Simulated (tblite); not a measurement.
Run report: C₅H₁₀FSSi, geometry relaxation (part 1 of 2)

The run: geometry relaxation of C₅H₁₀FSSi, multiplicity 2. Method and program: GFN2-xTB geometry optimisation, gas phase (tblite 0.8.0).

It belongs to a series of runs on one base structure; here: H removed from Si.

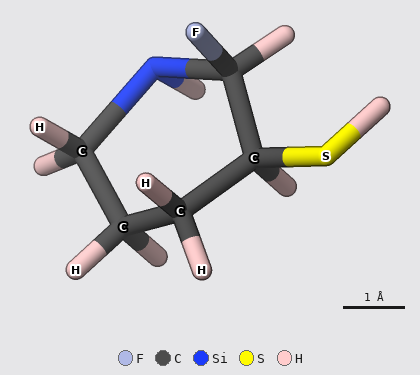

Fig. 1: The input geometry (stick view, seen at a tilt). Bond lengths as drawn: C–C 1.52 to 1.55 Å, C–F 1.38 Å, C–H 1.09 to 1.11 Å, C–S 1.84 Å, C–Si 1.87 to 1.89 Å, H–S 1.33 Å and H–Si 1.49 Å.

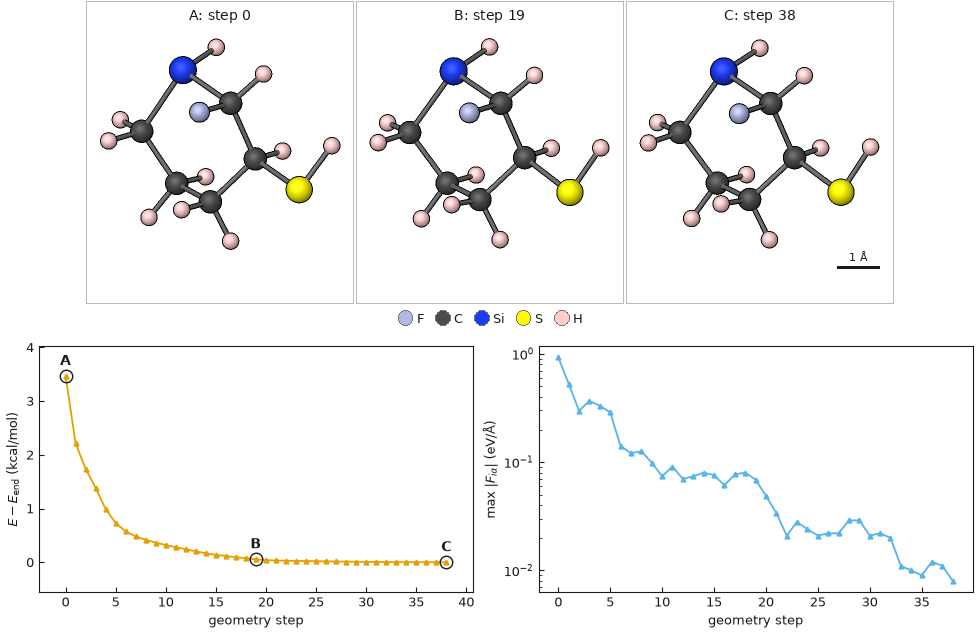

Fig. 2: Frames of the relaxation (ball-and-stick view, seen at a tilt) above the curves, on which the letters mark them (steps are counted from 0).

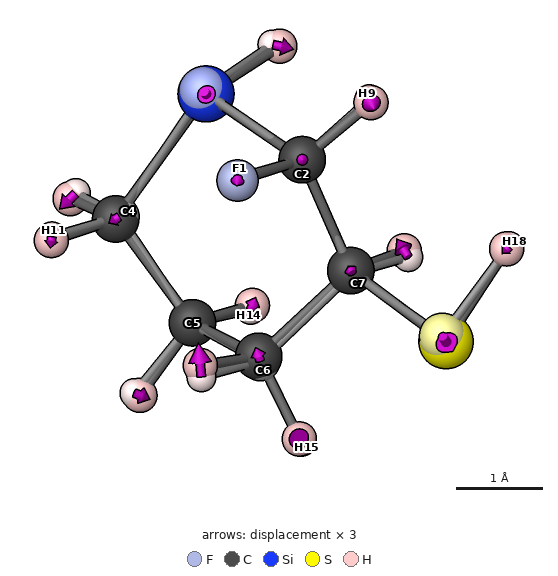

Fig. 3: Start (faint) and end (solid) with the displacements as pink arrows, magnified 3 times (ball-and-stick view, seen at a tilt). The two geometries are laid on each other by the best rigid fit. The atom that moves furthest after the best rigid fit is H16 (0.14 Å). By element the largest moves are H 0.14 Å, S 0.13 Å, Si 0.09 Å, C 0.06 Å, F 0.05 Å. Distances before and after: C2–Si3 1.870 → 1.928 Å, C6–C7 1.549 → 1.524 Å, Si3–H10 1.490 → 1.469 Å, C2–C7 1.538 → 1.518 Å. Among the angles that change: C4–Si3–H10 107.8° → 113.9°, Si3–C2–C7 113.6° → 108.3°, Si3–C4–C5 113.5° → 109.3°. After 38 geometry steps the energy has fallen by 3.47 kcal/mol. Largest force component: 0.93 eV/Å at the start, 0.008 eV/Å at the end. (Atoms are counted from 1 in the order of the input.)

These pictures come from the run below.

### Input file
```
{"job": {"kind": "relax", "xc": "GFN2-xTB", "basis": "xTB"}, "charge": 0, "multiplicity": 2}
F      0.890200    -0.138300     2.119100
C      0.775800     0.767900     1.087800
Si    -0.998300     1.359900     1.102600
C     -1.918800    -0.056400     0.255400
C     -1.168500    -0.645500    -0.933300
C      0.267600    -1.086600    -0.626800
C      1.189200     0.094000    -0.231500
S      2.923000    -0.514900    -0.123100
H      1.447900     1.600400     1.333500
H     -1.119800     2.564800     0.234900
H     -2.072300    -0.856900     1.005900
H     -2.914300     0.272400    -0.049800
H     -1.732100    -1.507900    -1.306000
H     -1.142100     0.090000    -1.759100
H      0.665400    -1.565900    -1.522100
H      0.250500    -1.843900     0.181000
H      1.173400     0.839400    -1.029900
H      3.474400     0.633900     0.249700
```

The first line tells a small driver script what to run in tblite; the rest is the geometry in Å.

Launched with:
```bash
OMP_NUM_THREADS=1 python <driver script> task.json out
```

### Log
```
step      E/eV     max force
  0    -692.33420    1.405
  1    -692.38832    0.694
  2    -692.40906    0.313
  3    -692.42443    0.398
  4    -692.44149    0.395
  5    -692.45273    0.326
  6    -692.45961    0.168
  7    -692.46357    0.140
  8    -692.46629    0.151
  9    -692.46864    0.116
 10    -692.47057    0.105
 11    -692.47225    0.111
 12    -692.47390    0.092
 13    -692.47561    0.089
 14    -692.47721    0.092
 15    -692.47848    0.076
 16    -692.47943    0.069
 17    -692.48028    0.078
 18    -692.48119    0.081
 19    -692.48206    0.069
 20    -692.48267    0.049
 21    -692.48300    0.036
 22    -692.48320    0.028
 23    -692.48335    0.032
 24    -692.48347    0.027
 25    -692.48357    0.023
 26    -692.48368    0.028
 27    -692.48380    0.025
 28    -692.48392    0.029
 29    -692.48403    0.030
 30    -692.48413    0.024
 31    -692.48423    0.025
 32    -692.48430    0.024
 33    -692.48435    0.013
 34    -692.48438    0.011
 35    -692.48440    0.012
 36    -692.48442    0.016
 37    -692.48444    0.015
 38    -692.48446    0.009
```

### Trajectory as extended XYZ (Å, eV, eV/Å), 27 of the 39 frames kept, from step=0 to step=38
```
18
Properties=species:S:1:pos:R:3:forces:R:3 step=0 energy=-692.33420
F     0.8902   -0.1383    2.1191    0.2460  -0.3020   0.2800
C     0.7758    0.7679    1.0878    0.7470  -0.1510  -0.2940
Si   -0.9983    1.3599    1.1026   -0.9270   0.6850  -0.8040
C    -1.9188   -0.0564    0.2554   -0.3750  -0.5400   0.6670
C    -1.1685   -0.6455   -0.9333    0.1280   0.3260  -0.4540
C     0.2676   -1.0866   -0.6268   -0.0320   0.1550   0.5510
C     1.1892    0.0940   -0.2315   -0.5760  -0.1530   0.1800
S     2.9230   -0.5149   -0.1231    0.0550  -0.3190  -0.1170
H     1.4479    1.6004    1.3335    0.2750  -0.1590  -0.0650
H    -1.1198    2.5648    0.2349    0.0970  -0.1080   0.2840
H    -2.0723   -0.8569    1.0059   -0.0210   0.1700  -0.3610
H    -2.9143    0.2724   -0.0498    0.0490  -0.0970  -0.0520
H    -1.7321   -1.5079   -1.3060    0.1220   0.0050   0.0400
H    -1.1421    0.0900   -1.7591    0.0070  -0.1530   0.2950
H     0.6654   -1.5659   -1.5221    0.1580   0.0160   0.0460
H     0.2505   -1.8439    0.1810    0.1220   0.4020  -0.2440
H     1.1734    0.8394   -1.0299   -0.0470   0.0920   0.0230
H     3.4744    0.6339    0.2497   -0.0310   0.1310   0.0260
18
Properties=species:S:1:pos:R:3:forces:R:3 step=1 energy=-692.38832
F     0.8937   -0.1426    2.1231    0.2080  -0.1430   0.1130
C     0.7865    0.7657    1.0836    0.1050  -0.0980  -0.0250
Si   -1.0115    1.3697    1.0911   -0.3700   0.2490  -0.5320
C    -1.9241   -0.0642    0.2650   -0.1640  -0.1370   0.0510
C    -1.1666   -0.6408   -0.9398   -0.0170   0.0270   0.1090
C     0.2672   -1.0844   -0.6189   -0.0580   0.1540   0.0100
C     1.1810    0.0918   -0.2290   -0.2390  -0.0260   0.0530
S     2.9237   -0.5195   -0.1248    0.0450  -0.1840  -0.1050
H     1.4519    1.5981    1.3325    0.3270  -0.1200  -0.0590
H    -1.1184    2.5633    0.2390    0.0540   0.1130   0.0940
H    -2.0726   -0.8544    1.0007   -0.0770  -0.1630  -0.0520
H    -2.9136    0.2710   -0.0505   -0.0140  -0.1270  -0.0330
H    -1.7304   -1.5079   -1.3054    0.1440   0.0430   0.0170
H    -1.1420    0.0878   -1.7549    0.0170   0.0690   0.0760
H     0.6677   -1.5656   -1.5215    0.0970   0.1040   0.2160
H     0.2522   -1.8382    0.1775    0.0780   0.2190  -0.0190
H     1.1727    0.8407   -1.0295   -0.0620   0.0030   0.0940
H     3.4740    0.6358    0.2500   -0.0750   0.0180  -0.0070
18
Properties=species:S:1:pos:R:3:forces:R:3 step=3 energy=-692.42443
F     0.9055   -0.1499    2.1286    0.0900   0.0400  -0.0640
C     0.7918    0.7613    1.0840   -0.1980   0.0390   0.1780
Si   -1.0302    1.3810    1.0627    0.2000  -0.1940  -0.0490
C    -1.9331   -0.0727    0.2688   -0.0240  -0.0050  -0.1320
C    -1.1676   -0.6378   -0.9363   -0.0580  -0.0200   0.0840
C     0.2634   -1.0762   -0.6159   -0.0410   0.0510  -0.0420
C     1.1694    0.0905   -0.2260    0.1410   0.0570   0.0200
S     2.9256   -0.5288   -0.1309   -0.0530   0.0330  -0.0760
H     1.4701    1.5896    1.3286    0.1680  -0.1750  -0.0650
H    -1.1154    2.5729    0.2424    0.0170   0.3670  -0.1540
H    -2.0772   -0.8638    0.9977   -0.0800  -0.1980   0.0600
H    -2.9161    0.2633   -0.0531   -0.1590  -0.1370  -0.0590
H    -1.7223   -1.5061   -1.3047    0.0800  -0.0170  -0.0290
H    -1.1412    0.0912   -1.7492   -0.0080   0.1080   0.0470
H     0.6738   -1.5598   -1.5103    0.0650   0.0870   0.1110
H     0.2567   -1.8253    0.1768    0.0220   0.0690   0.1360
H     1.1690    0.8413   -1.0241   -0.0560   0.0200   0.0790
H     3.4691    0.6356    0.2492   -0.1080  -0.1250  -0.0470
18
Properties=species:S:1:pos:R:3:forces:R:3 step=4 energy=-692.44149
F     0.9155   -0.1536    2.1303    0.0040   0.0810  -0.0790
C     0.7906    0.7597    1.0890   -0.1100   0.0580   0.1100
Si   -1.0370    1.3830    1.0433    0.3330  -0.1740   0.1210
C    -1.9397   -0.0789    0.2685   -0.0320  -0.0160  -0.0870
C    -1.1695   -0.6357   -0.9330   -0.0250  -0.0340  -0.0220
C     0.2600   -1.0697   -0.6140    0.0310  -0.0040   0.0310
C     1.1658    0.0912   -0.2233    0.2010   0.0790   0.0460
S     2.9251   -0.5339   -0.1370   -0.1200   0.0950  -0.0630
H     1.4861    1.5791    1.3243    0.0410  -0.1530  -0.0360
H    -1.1130    2.5892    0.2402    0.0220   0.2910  -0.1540
H    -2.0823   -0.8747    0.9970   -0.0560  -0.0940   0.0230
H    -2.9223    0.2546   -0.0564   -0.1760  -0.1440  -0.0520
H    -1.7150   -1.5056   -1.3051    0.0250  -0.0620  -0.0690
H    -1.1410    0.0960   -1.7438   -0.0290   0.1010   0.0410
H     0.6796   -1.5539   -1.5005    0.0390   0.0490   0.0100
H     0.2603   -1.8149    0.1799   -0.0190   0.0020   0.1840
H     1.1651    0.8425   -1.0186   -0.0390   0.0650   0.0440
H     3.4629    0.6320    0.2474   -0.0890  -0.1420  -0.0480
18
Properties=species:S:1:pos:R:3:forces:R:3 step=6 energy=-692.45961
F     0.9266   -0.1551    2.1303   -0.0820   0.0320   0.0050
C     0.7890    0.7595    1.0967    0.1160   0.0010  -0.0620
Si   -1.0323    1.3823    1.0243    0.1410   0.0430   0.0800
C    -1.9501   -0.0876    0.2665   -0.0140   0.0130   0.0070
C    -1.1718   -0.6350   -0.9316    0.0340  -0.0360  -0.0660
C     0.2586   -1.0623   -0.6082    0.0680  -0.0350   0.0870
C     1.1681    0.0952   -0.2180    0.0280   0.0390  -0.0080
S     2.9184   -0.5367   -0.1475   -0.1080   0.0190  -0.0650
H     1.5062    1.5609    1.3184   -0.0300   0.0070   0.0430
H    -1.1083    2.6175    0.2333    0.0540  -0.0400  -0.0010
H    -2.0906   -0.8898    0.9956   -0.0130   0.0540  -0.0440
H    -2.9370    0.2370   -0.0624   -0.0840  -0.1270  -0.0090
H    -1.7055   -1.5084   -1.3096   -0.0040  -0.0630  -0.1040
H    -1.1424    0.1060   -1.7352   -0.0370   0.0460   0.0310
H     0.6882   -1.5451   -1.4892    0.0030  -0.0020  -0.0330
H     0.2632   -1.8023    0.1920   -0.0460  -0.0090   0.1390
H     1.1588    0.8479   -1.0103   -0.0160   0.1040   0.0120
H     3.4523    0.6223    0.2434   -0.0110  -0.0490  -0.0130
18
Properties=species:S:1:pos:R:3:forces:R:3 step=7 energy=-692.46357
F     0.9266   -0.1542    2.1301   -0.0770  -0.0010   0.0310
C     0.7908    0.7597    1.0971    0.1210  -0.0160  -0.0690
Si   -1.0265    1.3824    1.0233    0.0030   0.0690   0.0080
C    -1.9523   -0.0887    0.2656    0.0080   0.0240   0.0100
C    -1.1716   -0.6360   -0.9327    0.0280  -0.0230  -0.0280
C     0.2601   -1.0619   -0.6052    0.0210  -0.0250   0.0520
C     1.1701    0.0973   -0.2171   -0.0520   0.0120  -0.0410
S     2.9142   -0.5363   -0.1512   -0.0470  -0.0310  -0.0700
H     1.5093    1.5573    1.3183    0.0030   0.0670   0.0610
H    -1.1061    2.6227    0.2314    0.0640  -0.1150   0.0420
H    -2.0927   -0.8917    0.9945    0.0030   0.0700  -0.0430
H    -2.9424    0.2301   -0.0639   -0.0260  -0.1040   0.0070
H    -1.7038   -1.5106   -1.3132    0.0160  -0.0260  -0.0890
H    -1.1437    0.1095   -1.7329   -0.0220   0.0130   0.0280
H     0.6899   -1.5433   -1.4879   -0.0020  -0.0130   0.0050
H     0.2625   -1.8002    0.1984   -0.0350   0.0200   0.0870
H     1.1572    0.8517   -1.0083   -0.0160   0.0920   0.0090
H     3.4498    0.6188    0.2421    0.0120  -0.0130  -0.0010
18
Properties=species:S:1:pos:R:3:forces:R:3 step=9 energy=-692.46864
F     0.9222   -0.1530    2.1310   -0.0380  -0.0180   0.0120
C     0.7976    0.7598    1.0952   -0.0030   0.0230   0.0160
Si   -1.0196    1.3844    1.0230   -0.0990  -0.0190  -0.0430
C    -1.9538   -0.0881    0.2639    0.0250   0.0070  -0.0230
C    -1.1704   -0.6385   -0.9346   -0.0170   0.0070   0.0240
C     0.2619   -1.0626   -0.6001   -0.0620   0.0110  -0.0220
C     1.1701    0.1004   -0.2188   -0.0600  -0.0020  -0.0360
S     2.9074   -0.5374   -0.1598    0.0500  -0.0400  -0.0710
H     1.5135    1.5571    1.3217    0.0350   0.0670   0.0510
H    -1.0997    2.6229    0.2309    0.0620  -0.0940   0.0280
H    -2.0946   -0.8905    0.9917    0.0330   0.0400   0.0090
H    -2.9498    0.2165   -0.0652    0.0400  -0.0380   0.0110
H    -1.7005   -1.5141   -1.3223    0.0410   0.0380  -0.0380
H    -1.1461    0.1140   -1.7288    0.0160  -0.0260   0.0100
H     0.6916   -1.5422   -1.4851   -0.0060  -0.0390   0.0680
H     0.2598   -1.7966    0.2105   -0.0080   0.0620   0.0030
H     1.1541    0.8609   -1.0055   -0.0280   0.0380   0.0030
H     3.4475    0.6134    0.2405    0.0190  -0.0170  -0.0010
18
Properties=species:S:1:pos:R:3:forces:R:3 step=10 energy=-692.47057
F     0.9195   -0.1530    2.1318   -0.0190  -0.0070  -0.0130
C     0.8006    0.7603    1.0948   -0.0610   0.0440   0.0510
Si   -1.0192    1.3849    1.0216   -0.0740  -0.0720  -0.0190
C    -1.9539   -0.0879    0.2628    0.0160  -0.0160  -0.0300
C    -1.1703   -0.6393   -0.9349   -0.0270   0.0160   0.0190
C     0.2611   -1.0626   -0.5982   -0.0590   0.0310  -0.0310
C     1.1685    0.1017   -0.2204   -0.0180   0.0130  -0.0030
S     2.9058   -0.5390   -0.1654    0.0560  -0.0120  -0.0670
H     1.5163    1.5585    1.3244    0.0170   0.0280   0.0340
H    -1.0953    2.6207    0.2314    0.0520  -0.0420  -0.0050
H    -2.0947   -0.8889    0.9906    0.0450   0.0110   0.0400
H    -2.9520    0.2096   -0.0655    0.0410  -0.0020   0.0020
H    -1.6980   -1.5146   -1.3272    0.0310   0.0460  -0.0170
H    -1.1468    0.1153   -1.7267    0.0290  -0.0240  -0.0100
H     0.6923   -1.5427   -1.4822   -0.0100  -0.0530   0.0730
H     0.2585   -1.7933    0.2158   -0.0040   0.0660  -0.0170
H     1.1520    0.8660   -1.0041   -0.0310   0.0070   0.0000
H     3.4469    0.6106    0.2398    0.0160  -0.0350  -0.0070
18
Properties=species:S:1:pos:R:3:forces:R:3 step=12 energy=-692.47390
F     0.9142   -0.1534    2.1322    0.0060   0.0100  -0.0300
C     0.8026    0.7637    1.0967   -0.0700   0.0260   0.0370
Si   -1.0223    1.3820    1.0180    0.0090  -0.0670   0.0400
C    -1.9541   -0.0895    0.2599   -0.0180  -0.0510  -0.0030
C    -1.1713   -0.6395   -0.9354    0.0010   0.0190  -0.0290
C     0.2574   -1.0601   -0.5958    0.0190   0.0480   0.0060
C     1.1651    0.1052   -0.2222    0.0450   0.0430   0.0490
S     2.9052   -0.5418   -0.1791   -0.0090   0.0460  -0.0540
H     1.5217    1.5613    1.3307   -0.0490  -0.0410   0.0080
H    -1.0848    2.6157    0.2315    0.0290   0.0250  -0.0510
H    -2.0921   -0.8863    0.9912    0.0530  -0.0400   0.0640
H    -2.9542    0.1978   -0.0664    0.0000   0.0480  -0.0150
H    -1.6922   -1.5134   -1.3365   -0.0160   0.0140   0.0030
H    -1.1461    0.1167   -1.7238    0.0330   0.0120  -0.0490
H     0.6931   -1.5467   -1.4730   -0.0140  -0.0570   0.0430
H     0.2559   -1.7834    0.2242   -0.0140   0.0420  -0.0070
H     1.1464    0.8747   -1.0016   -0.0250  -0.0310  -0.0010
H     3.4468    0.6035    0.2380    0.0230  -0.0440  -0.0090
18
Properties=species:S:1:pos:R:3:forces:R:3 step=13 energy=-692.47561
F     0.9115   -0.1535    2.1317    0.0140   0.0030  -0.0150
C     0.8018    0.7662    1.0986   -0.0320  -0.0100   0.0050
Si   -1.0245    1.3787    1.0169    0.0300  -0.0090   0.0450
C    -1.9547   -0.0917    0.2583   -0.0280  -0.0480   0.0200
C    -1.1718   -0.6390   -0.9364    0.0240   0.0160  -0.0470
C     0.2557   -1.0575   -0.5944    0.0550   0.0350   0.0280
C     1.1641    0.1081   -0.2219    0.0430   0.0390   0.0450
S     2.9050   -0.5423   -0.1881   -0.0490   0.0580  -0.0450
H     1.5232    1.5621    1.3344   -0.0740  -0.0500   0.0030
H    -1.0783    2.6131    0.2304    0.0170   0.0250  -0.0500
H    -2.0891   -0.8858    0.9933    0.0460  -0.0580   0.0470
H    -2.9550    0.1930   -0.0672   -0.0210   0.0540  -0.0140
H    -1.6895   -1.5121   -1.3414   -0.0350  -0.0060   0.0060
H    -1.1447    0.1175   -1.7237    0.0250   0.0310  -0.0590
H     0.6930   -1.5507   -1.4667   -0.0090  -0.0430   0.0220
H     0.2541   -1.7768    0.2281   -0.0220   0.0250   0.0140
H     1.1427    0.8785   -1.0004   -0.0170  -0.0310  -0.0030
H     3.4475    0.5986    0.2368    0.0340  -0.0300  -0.0030
18
Properties=species:S:1:pos:R:3:forces:R:3 step=15 energy=-692.47848
F     0.9073   -0.1539    2.1306    0.0260  -0.0310   0.0260
C     0.7991    0.7693    1.1019    0.0260  -0.0640  -0.0290
Si   -1.0271    1.3735    1.0176    0.0060   0.0760  -0.0020
C    -1.9564   -0.0972    0.2566   -0.0040   0.0030   0.0330
C    -1.1713   -0.6374   -0.9402    0.0280   0.0130  -0.0240
C     0.2555   -1.0517   -0.5910    0.0290  -0.0180   0.0270
C     1.1641    0.1148   -0.2200   -0.0130  -0.0050  -0.0140
S     2.9019   -0.5401   -0.2059   -0.0520   0.0370  -0.0230
H     1.5214    1.5617    1.3414   -0.0660  -0.0130   0.0080
H    -1.0661    2.6085    0.2261   -0.0010  -0.0070  -0.0260
H    -2.0812   -0.8879    0.9989    0.0180  -0.0540  -0.0280
H    -2.9571    0.1877   -0.0688   -0.0140   0.0250   0.0150
H    -1.6868   -1.5100   -1.3495   -0.0230  -0.0060   0.0130
H    -1.1410    0.1205   -1.7269    0.0060   0.0290  -0.0300
H     0.6925   -1.5597   -1.4547    0.0160   0.0000   0.0030
H     0.2496   -1.7645    0.2361   -0.0250   0.0040   0.0510
H     1.1356    0.8837   -0.9987   -0.0070   0.0020  -0.0100
H     3.4513    0.5891    0.2350    0.0510   0.0100   0.0110
18
Properties=species:S:1:pos:R:3:forces:R:3 step=16 energy=-692.47943
F     0.9066   -0.1547    2.1306    0.0270  -0.0420   0.0270
C     0.7984    0.7688    1.1024    0.0180  -0.0580  -0.0150
Si   -1.0275    1.3733    1.0182   -0.0090   0.0610  -0.0220
C    -1.9570   -0.0989    0.2568    0.0150   0.0270   0.0170
C    -1.1704   -0.6365   -0.9420    0.0080   0.0130   0.0020
C     0.2562   -1.0503   -0.5894   -0.0110  -0.0350   0.0100
C     1.1641    0.1170   -0.2197   -0.0350  -0.0220  -0.0350
S     2.8996   -0.5381   -0.2121   -0.0150   0.0210  -0.0150
H     1.5187    1.5611    1.3438   -0.0430   0.0070   0.0100
H    -1.0624    2.6070    0.2238   -0.0050  -0.0100  -0.0220
H    -2.0780   -0.8901    1.0003    0.0080  -0.0350  -0.0590
H    -2.9581    0.1871   -0.0689    0.0060   0.0050   0.0320
H    -1.6867   -1.5095   -1.3516   -0.0050   0.0120   0.0160
H    -1.1396    0.1222   -1.7290    0.0020   0.0110  -0.0050
H     0.6926   -1.5628   -1.4509    0.0250   0.0090   0.0050
H     0.2475   -1.7606    0.2398   -0.0210   0.0030   0.0510
H     1.1331    0.8851   -0.9985   -0.0090   0.0160  -0.0120
H     3.4540    0.5862    0.2347    0.0460   0.0160   0.0130
```

Timing: the GFN2-xTB geometry optimisation behind this (18 atoms in its input) took 0.48 s of wall time on one thread of Arm Neoverse N1, with a peak memory of 0.18 GiB. The host was shared with other jobs.
